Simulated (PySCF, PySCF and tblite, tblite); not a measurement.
**C12H22: conformers and averaged spectra**

Which conformers does C12H22 (`C1CCC(C2CCCCC2)CC1`) populate, and what do their averaged NMR parameters look like?

Computed with tblite 0.8.0 (tight binding) and PySCF 2.14.0 (DFT, with response routines of our own); each step states its level. Atoms count from 0 throughout.

## 1. The starting structure

34 atoms, charge 0, multiplicity 1; geometry from: MMFF94s geometry.

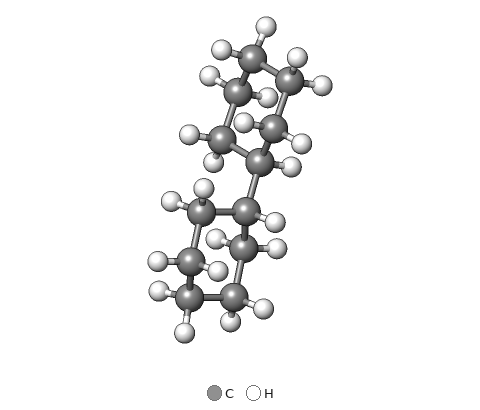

The starting geometry (carbon grey, hydrogen white).

## 2. GFN2-xTB relaxation, conformer 1

What the job is given:

```
{"job": {"xc": "GFN2-xTB", "basis": "xTB", "kind": "relax"}, "charge": 0, "multiplicity": 1}
C     -3.537600     0.365200    -0.504600
C     -2.863100     0.882000     0.748400
C     -1.328300     0.906700     0.604400
C     -0.781200    -0.457800     0.183300
C      0.767300    -0.519200     0.063800
C      1.347100     0.479100    -0.963600
C      2.871600     0.346500    -1.078400
C      3.561100     0.493900     0.284600
C      2.984500    -0.485700     1.306000
C      1.458400    -0.343400     1.425600
C     -1.481100    -0.955300    -1.094400
C     -3.000700    -0.991700    -0.929700
H     -4.630700     0.293200    -0.320800
H     -3.398400     1.091400    -1.317800
H     -3.126400     0.241100     1.607000
H     -3.227400     1.883600     1.008600
H     -1.080000     1.668300    -0.148200
H     -0.899900     1.232800     1.548900
H     -1.051800    -1.172500     0.993000
H      1.025000    -1.526500    -0.291500
H      1.112500     1.515000    -0.661300
H      0.914200     0.323300    -1.950700
H      3.263400     1.109800    -1.752200
H      3.111200    -0.641900    -1.506200
H      3.432300     1.521800     0.646000
H      4.621800     0.315200     0.177200
H      3.232100    -1.506600     1.016800
H      3.441200    -0.302400     2.286000
H      1.089500    -1.089000     2.128800
H      1.236800     0.643900     1.851000
H     -1.116700    -1.956600    -1.353000
H     -1.234200    -0.295500    -1.933600
H     -3.269300    -1.745100    -0.186600
H     -3.456700    -1.294000    -1.868900
```

Launch:

```bash
$ OMP_NUM_THREADS=1 python ens_run.py task.json out
```

The driver reads the study from task.json and runs its stages one after another.

Standard output:

```text
step      E/eV     max force
  0   -1005.84746    0.803
  1   -1005.88281    0.192
  2   -1005.88817    0.144
  3   -1005.89821    0.141
  4   -1005.90206    0.137
  5   -1005.90704    0.129
  6   -1005.90998    0.097
  7   -1005.91289    0.096
  8   -1005.91541    0.104
  9   -1005.91838    0.111
 10   -1005.92177    0.114
 11   -1005.92540    0.114
 12   -1005.92821    0.091
 13   -1005.92976    0.058
 14   -1005.93060    0.052
 15   -1005.93129    0.050
 16   -1005.93196    0.054
 17   -1005.93258    0.046
 18   -1005.93311    0.039
 19   -1005.93311    0.039
 20   -1005.93334    0.034
 21   -1005.93380    0.025
 22   -1005.93390    0.024
 23   -1005.93422    0.025
 24   -1005.93438    0.027
 25   -1005.93453    0.024
 26   -1005.93464    0.020
 27   -1005.93477    0.020
 28   -1005.93486    0.020
 29   -1005.93494    0.016
 30   -1005.93501    0.015
 31   -1005.93507    0.013
 32   -1005.93514    0.013
 33   -1005.93521    0.016
 34   -1005.93528    0.015
 35   -1005.93538    0.019
 36   -1005.93553    0.022
 37   -1005.93570    0.022
 38   -1005.93588    0.023
 39   -1005.93604    0.021
 40   -1005.93617    0.020
 41   -1005.93626    0.018
 42   -1005.93632    0.012
 43   -1005.93636    0.012
 44   -1005.93640    0.014
 45   -1005.93646    0.018
 46   -1005.93653    0.020
 47   -1005.93662    0.018
 48   -1005.93675    0.019
 49   -1005.93690    0.022
 50   -1005.93706    0.022
 51   -1005.93720    0.020
 52   -1005.93733    0.019
 53   -1005.93745    0.021
 54   -1005.93754    0.016
 55   -1005.93759    0.015
 56   -1005.93763    0.013
 57   -1005.93767    0.013
 58   -1005.93771    0.013
 59   -1005.93775    0.012
 60   -1005.93778    0.011
 61   -1005.93781    0.011
 62   -1005.93785    0.013
 63   -1005.93788    0.011
 64   -1005.93790    0.009
 65   -1005.93792    0.008
 66   -1005.93794    0.008
 67   -1005.93795    0.007
 68   -1005.93797    0.007
 69   -1005.93797    0.008
 70   -1005.93798    0.008
 71   -1005.93800    0.011
 72   -1005.93803    0.011
 73   -1005.93806    0.009
 74   -1005.93808    0.009
 75   -1005.93809    0.009
 76   -1005.93811    0.009
 77   -1005.93813    0.007
 78   -1005.93814    0.006
 79   -1005.93815    0.007
 80   -1005.93817    0.006
 81   -1005.93818    0.006
 82   -1005.93819    0.005
 83   -1005.93820    0.006
 84   -1005.93821    0.007
 85   -1005.93822    0.007
 86   -1005.93824    0.007
 87   -1005.93826    0.007
 88   -1005.93828    0.011
 89   -1005.93831    0.012
 90   -1005.93834    0.010
 91   -1005.93836    0.007
 92   -1005.93838    0.005
 93   -1005.93839    0.005
 94   -1005.93840    0.005
 95   -1005.93841    0.006
 96   -1005.93842    0.007
 97   -1005.93843    0.010
 98   -1005.93846    0.011
 99   -1005.93848    0.008
100   -1005.93849    0.005
101   -1005.93849    0.005
102   -1005.93850    0.005
103   -1005.93851    0.006
104   -1005.93852    0.005
105   -1005.93853    0.005
106   -1005.93853    0.005
107   -1005.93854    0.006
108   -1005.93855    0.007
109   -1005.93856    0.007
110   -1005.93857    0.006
111   -1005.93858    0.006
112   -1005.93858    0.005
113   -1005.93859    0.006
114   -1005.93860    0.005
115   -1005.93860    0.003
```

Gain 0.091 eV; displacement 0.09 Å root mean square.

## 3. GFN2-xTB relaxation, conformer 2

What the job is given:

```
{"job": {"xc": "GFN2-xTB", "basis": "xTB", "kind": "relax"}, "charge": 0, "multiplicity": 1}
C      3.704300     0.015900    -0.088100
C      2.947800    -1.302000    -0.168500
C      1.515200    -1.124900    -0.607700
C      0.725900    -0.108000     0.255400
C     -0.728700     0.113300    -0.260000
C     -1.522700    -1.208200    -0.375800
C     -2.963600    -0.998900    -0.820700
C     -3.690400    -0.014500     0.088000
C     -2.948700     1.302900     0.156300
C     -1.511200     1.119700     0.611900
C      1.513700     1.205300     0.368000
C      2.959600     0.998400     0.815100
H      4.705600    -0.144100     0.301600
H      3.797300     0.441700    -1.096900
H      2.963500    -1.780100     0.828600
H      3.466900    -1.980100    -0.838200
H      1.495400    -0.782500    -1.652500
H      1.025400    -2.110800    -0.584000
H      0.653800    -0.537800     1.280900
H     -0.650200     0.542100    -1.272200
H     -1.510200    -1.714200     0.601100
H     -1.047000    -1.876800    -1.096200
H     -3.482600    -1.956500    -0.801900
H     -2.985400    -0.640900    -1.851100
H     -3.792800    -0.438200     1.094000
H     -4.721300     0.143700    -0.289100
H     -2.966100     1.792400    -0.829500
H     -3.471100     1.982000     0.850800
H     -1.026200     2.105700     0.578900
H     -1.493000     0.786200     1.659700
H      1.051600     1.880100     1.094000
H      1.503200     1.722600    -0.598200
H      2.976700     0.633900     1.845400
H      3.491800     1.961900     0.819000
```

Standard output:

```text
step      E/eV     max force
  0   -1005.81129    0.929
  1   -1005.85056    0.183
  2   -1005.85546    0.135
  3   -1005.86511    0.175
  4   -1005.87078    0.188
  5   -1005.87726    0.123
  6   -1005.88081    0.095
  7   -1005.88380    0.112
  8   -1005.88653    0.126
  9   -1005.88952    0.104
 10   -1005.89233    0.097
 11   -1005.89483    0.085
 12   -1005.89681    0.103
 13   -1005.89820    0.079
 14   -1005.89917    0.057
 15   -1005.90000    0.058
 16   -1005.90083    0.057
 17   -1005.90163    0.058
 18   -1005.90232    0.063
 19   -1005.90289    0.059
 20   -1005.90341    0.045
 21   -1005.90389    0.046
 22   -1005.90427    0.032
 23   -1005.90427    0.032
 24   -1005.90442    0.026
 25   -1005.90464    0.017
 26   -1005.90469    0.016
 27   -1005.90481    0.017
 28   -1005.90486    0.014
 29   -1005.90493    0.016
 30   -1005.90500    0.017
 31   -1005.90507    0.015
 32   -1005.90513    0.015
 33   -1005.90520    0.017
 34   -1005.90529    0.021
 35   -1005.90538    0.018
 36   -1005.90546    0.017
 37   -1005.90553    0.018
 38   -1005.90560    0.019
 39   -1005.90567    0.016
 40   -1005.90573    0.014
 41   -1005.90578    0.012
 42   -1005.90583    0.012
 43   -1005.90588    0.013
 44   -1005.90594    0.015
 45   -1005.90600    0.013
 46   -1005.90609    0.015
 47   -1005.90617    0.015
 48   -1005.90624    0.012
 49   -1005.90628    0.009
 50   -1005.90630    0.007
 51   -1005.90632    0.008
 52   -1005.90634    0.007
 53   -1005.90636    0.007
 54   -1005.90637    0.007
 55   -1005.90638    0.005
 56   -1005.90639    0.005
 57   -1005.90640    0.004
 58   -1005.90640    0.005
 59   -1005.90640    0.006
 60   -1005.90641    0.005
 61   -1005.90641    0.004
```

Relaxing gained 0.095 eV and moved the atoms by 0.06 Å on average (rms).

## 4. GFN2-xTB relaxation, conformer 3

What the job is given:

```
{"job": {"xc": "GFN2-xTB", "basis": "xTB", "kind": "relax"}, "charge": 0, "multiplicity": 1}
C     -3.185100    -0.744600    -0.009700
C     -2.355600    -0.449300    -1.258300
C     -1.630700     0.891200    -1.140400
C     -0.768900     1.015900     0.117100
C      0.499000     0.087500     0.109900
C      1.380000     0.371500    -1.134000
C      2.673900    -0.444800    -1.142300
C      3.479200    -0.248700     0.144800
C      2.631500    -0.578500     1.363800
C      1.333700     0.242600     1.395200
C     -1.689400     0.766300     1.341800
C     -2.401800    -0.586000     1.286000
H     -4.053500    -0.052400     0.020300
H     -3.601600    -1.756100    -0.070800
H     -2.999400    -0.449700    -2.132600
H     -1.620300    -1.254400    -1.379500
H     -1.057300     1.086400    -2.047400
H     -2.401600     1.681800    -1.117300
H     -0.414700     2.050100     0.191100
H      0.188400    -0.957800     0.049300
H      1.633200     1.446200    -1.163200
H      0.842700     0.140500    -2.052100
H      3.291100    -0.154600    -1.989300
H      2.421000    -1.517200    -1.260600
H      3.829700     0.787100     0.203300
H      4.350400    -0.897900     0.130300
H      2.380100    -1.639900     1.366800
H      3.204600    -0.379000     2.276500
H      0.764500    -0.081200     2.261900
H      1.588200     1.302400     1.551900
H     -2.440300     1.561800     1.369200
H     -1.142100     0.864600     2.288000
H     -3.077200    -0.675600     2.139300
H     -1.665200    -1.398400     1.380500
```

Standard output:

```text
step      E/eV     max force
  0   -1005.76028    0.832
  1   -1005.79651    0.186
  2   -1005.80324    0.167
  3   -1005.81698    0.221
  4   -1005.82234    0.175
  5   -1005.82809    0.135
  6   -1005.83145    0.098
  7   -1005.83449    0.131
  8   -1005.83682    0.101
  9   -1005.83910    0.083
 10   -1005.84135    0.090
 11   -1005.84354    0.123
 12   -1005.84521    0.096
 13   -1005.84630    0.053
 14   -1005.84711    0.050
 15   -1005.84791    0.065
 16   -1005.84871    0.058
 17   -1005.84936    0.048
 18   -1005.84987    0.045
 19   -1005.85034    0.053
 20   -1005.85082    0.055
 21   -1005.85125    0.040
 22   -1005.85160    0.036
 23   -1005.85160    0.036
 24   -1005.85176    0.029
 25   -1005.85211    0.025
 26   -1005.85217    0.024
 27   -1005.85241    0.018
 28   -1005.85250    0.019
 29   -1005.85261    0.016
 30   -1005.85268    0.016
 31   -1005.85277    0.018
 32   -1005.85285    0.014
 33   -1005.85291    0.014
 34   -1005.85297    0.014
 35   -1005.85304    0.012
 36   -1005.85309    0.012
 37   -1005.85314    0.012
 38   -1005.85317    0.013
 39   -1005.85321    0.011
 40   -1005.85325    0.012
 41   -1005.85328    0.012
 42   -1005.85330    0.009
 43   -1005.85333    0.010
 44   -1005.85336    0.011
 45   -1005.85339    0.014
 46   -1005.85343    0.014
 47   -1005.85346    0.009
 48   -1005.85349    0.009
 49   -1005.85351    0.008
 50   -1005.85352    0.008
 51   -1005.85353    0.007
 52   -1005.85355    0.008
 53   -1005.85357    0.010
 54   -1005.85359    0.009
 55   -1005.85362    0.008
 56   -1005.85364    0.008
 57   -1005.85365    0.008
 58   -1005.85367    0.010
 59   -1005.85370    0.011
 60   -1005.85373    0.012
 61   -1005.85376    0.012
 62   -1005.85379    0.009
 63   -1005.85381    0.008
 64   -1005.85382    0.007
 65   -1005.85384    0.010
 66   -1005.85386    0.010
 67   -1005.85388    0.008
 68   -1005.85390    0.007
 69   -1005.85391    0.007
 70   -1005.85393    0.007
 71   -1005.85394    0.006
 72   -1005.85395    0.005
 73   -1005.85395    0.005
 74   -1005.85396    0.006
 75   -1005.85396    0.005
 76   -1005.85397    0.003
```

Gain 0.094 eV; displacement 0.06 Å root mean square.

## 5. Shieldings, conformer 1: PBE0/6-31G*

What the job is given:

```
{"job": {"xc": "PBE0", "basis": "6-31G*", "kind": "nmr", "pop": true}, "charge": 0, "multiplicity": 1}
C     -3.536764     0.337402    -0.508689
C     -2.839087     0.881332     0.733678
C     -1.330430     0.953796     0.511283
C     -0.773104    -0.432180     0.181759
C      0.762096    -0.481989     0.053961
C      1.346572     0.563121    -0.897963
C      2.852147     0.361223    -1.050374
C      3.544837     0.466908     0.304276
C      2.957984    -0.549077     1.278668
C      1.450868    -0.351496     1.415389
C     -1.466166    -0.957540    -1.078717
C     -2.976358    -1.033686    -0.872070
H     -4.612534     0.266872    -0.333126
H     -3.377977     1.025480    -1.342481
H     -3.050451     0.227607     1.583400
H     -3.226133     1.874512     0.972869
H     -1.129317     1.637322    -0.315342
H     -0.850126     1.350970     1.407056
H     -1.042311    -1.103979     1.007208
H      1.012899    -1.473127    -0.345856
H      1.163892     1.563837    -0.502824
H      0.870072     0.490853    -1.876943
H      3.258448     1.109011    -1.735351
H      3.045057    -0.624657    -1.480523
H      3.404937     1.474199     0.704027
H      4.617891     0.298143     0.190168
H      3.159080    -1.558906     0.912572
H      3.435621    -0.447353     2.255837
H      1.045046    -1.092101     2.108570
H      1.258271     0.638617     1.833014
H     -1.079753    -1.948516    -1.328583
H     -1.255012    -0.293988    -1.919536
H     -3.196450    -1.738998    -0.066965
H     -3.457192    -1.404025    -1.780351
```

Standard output:

```text
coarse grid: 26672 points
cycle   1  E = -469.9814883705  dE =  1.448e+00  |g| = 5.830e-01  |ddm| = 4.919e+00
cycle   2  E = -469.9565467445  dE =  2.494e-02  |g| = 6.795e-01  |ddm| = 1.462e+00
cycle   3  E = -470.0786856951  dE = -1.221e-01  |g| = 4.422e-02  |ddm| = 8.020e-01
cycle   4  E = -470.0791059563  dE = -4.203e-04  |g| = 1.284e-02  |ddm| = 6.950e-02
cycle   5  E = -470.0791376763  dE = -3.172e-05  |g| = 6.402e-03  |ddm| = 2.217e-02
cycle   6  E = -470.0791477915  dE = -1.012e-05  |g| = 4.112e-04  |ddm| = 7.126e-03
cycle   7  E = -470.0791478274  dE = -3.587e-08  |g| = 1.791e-04  |ddm| = 8.049e-04
final grid: 252680 points
cycle   8  E = -469.9775087779  dE = -1.106e-04  |g| = 1.277e-02  |ddm| = 5.172e-02
cycle   9  E = -469.9774943775  dE =  1.440e-05  |g| = 1.499e-02  |ddm| = 3.066e-02
cycle  10  E = -469.9775533283  dE = -5.895e-05  |g| = 8.409e-04  |ddm| = 1.659e-02
cycle  11  E = -469.9775534935  dE = -1.652e-07  |g| = 1.490e-04  |ddm| = 1.296e-03
cycle  12  E = -469.9775534972  dE = -3.699e-09  |g| = 9.043e-05  |ddm| = 2.586e-04
cycle  13  E = -469.9775534992  dE = -2.004e-09  |g| = 8.696e-06  |ddm| = 1.043e-04
cycle  14  E = -469.9775534992  dE = -1.751e-11  |g| = 3.168e-06  |ddm| = 1.755e-05
converged SCF energy = -469.9775534992

GIAO shielding tensors (ppm)
atom      isotropic    diamagn.    paramagn.     s11        s22        s33       span
  0 C      167.968     241.815     -73.847    165.252    167.908    170.744      5.491
  1 C      167.846     242.442     -74.596    164.820    169.126    169.592      4.772
  2 C      167.750     246.409     -78.658    164.916    167.584    170.750      5.834
  3 C      151.339     239.323     -87.984    134.128    150.298    169.590     35.462
  4 C      151.341     239.324     -87.983    134.118    150.303    169.602     35.484
  5 C      167.754     246.410     -78.656    164.904    167.599    170.759      5.855
  6 C      167.834     242.458     -74.624    164.791    169.119    169.591      4.800
  7 C      167.960     241.799     -73.840    165.233    167.896    170.751      5.518
  8 C      167.603     241.980     -74.377    165.237    168.182    169.391      4.154
  9 C      162.795     245.987     -83.192    152.241    166.631    169.513     17.273
 10 C      162.801     245.990     -83.188    152.240    166.641    169.524     17.284
 11 C      167.611     241.972     -74.361    165.239    168.188    169.406      4.168
 12 H       30.619      28.328       2.291     25.755     28.406     37.695     11.940
 13 H       31.056      28.956       2.100     28.062     28.623     36.483      8.421
 14 H       31.024      30.167       0.857     27.184     29.428     36.460      9.275
 15 H       30.528      29.275       1.253     25.351     28.881     37.352     12.001
 16 H       31.195      32.855      -1.661     26.262     32.559     34.763      8.501
 17 H       30.628      32.377      -1.749     24.300     32.248     35.336     11.036
 18 H       30.977      32.966      -1.989     26.732     32.544     33.656      6.924
 19 H       30.978      32.967      -1.989     26.732     32.545     33.656      6.924
 20 H       31.195      32.857      -1.662     26.261     32.560     34.765      8.504
 21 H       30.630      32.381      -1.752     24.300     32.251     35.338     11.038
 22 H       30.527      29.279       1.248     25.352     28.879     37.350     11.998
 23 H       31.022      30.168       0.854     27.184     29.425     36.458      9.274
 24 H       31.055      28.953       2.102     28.061     28.621     36.482      8.421
 25 H       30.620      28.326       2.293     25.757     28.407     37.695     11.938
 26 H       30.898      29.771       1.127     27.239     29.112     36.343      9.104
 27 H       30.525      28.859       1.666     25.477     28.635     37.462     11.985
 28 H       30.831      31.767      -0.936     25.331     31.155     36.007     10.676
 29 H       30.855      32.380      -1.526     26.207     32.143     34.213      8.006
 30 H       30.830      31.766      -0.936     25.329     31.155     36.007     10.677
 31 H       30.854      32.378      -1.525     26.206     32.143     34.212      8.007
 32 H       30.900      29.772       1.128     27.240     29.114     36.345      9.105
 33 H       30.525      28.859       1.666     25.478     28.635     37.463     11.986
```

Wall time 65 s (1 thread of Arm Neoverse V2, shared host); peak memory 1.1 GiB.

Key values: HOMO -7.58 eV, LUMO 2.76 eV; dipole 0.00 D.

The fields below are evaluated on a grid from the run's orbitals.

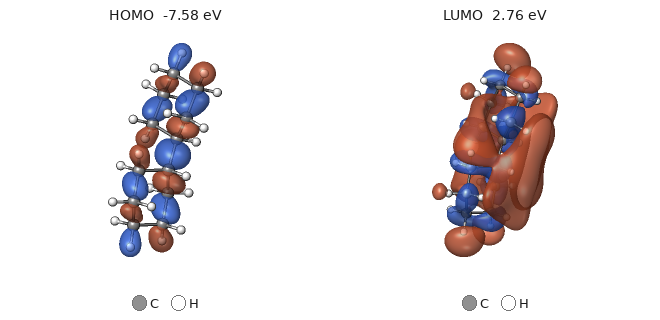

PBE0/6-31G* orbitals near the gap, drawn at the value that encloses 70 % of each; the two colours are the two signs.

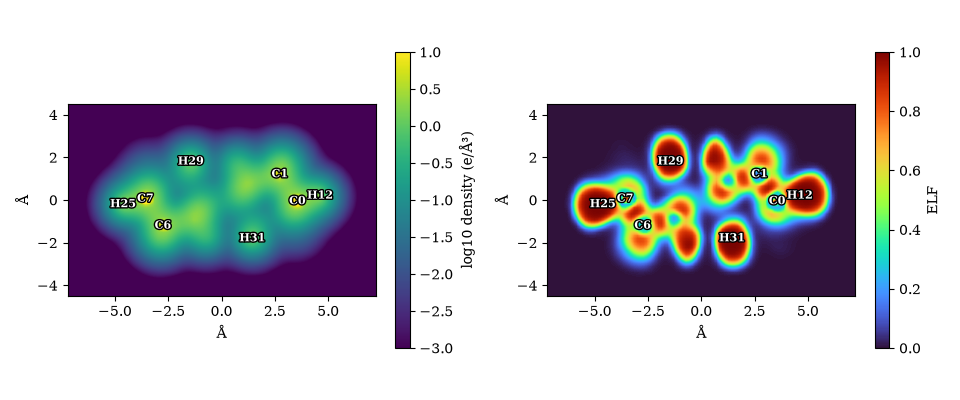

Density (left) and ELF (right) in a plane through or near 8 of the atoms.

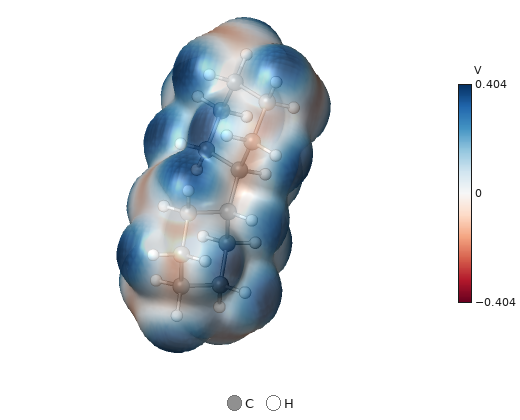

Electrostatic potential on the surface of density 0.002 e/bohr³; red is low, blue high. It runs from -0.13 to 0.40 V.

[end of part 1 of 2]
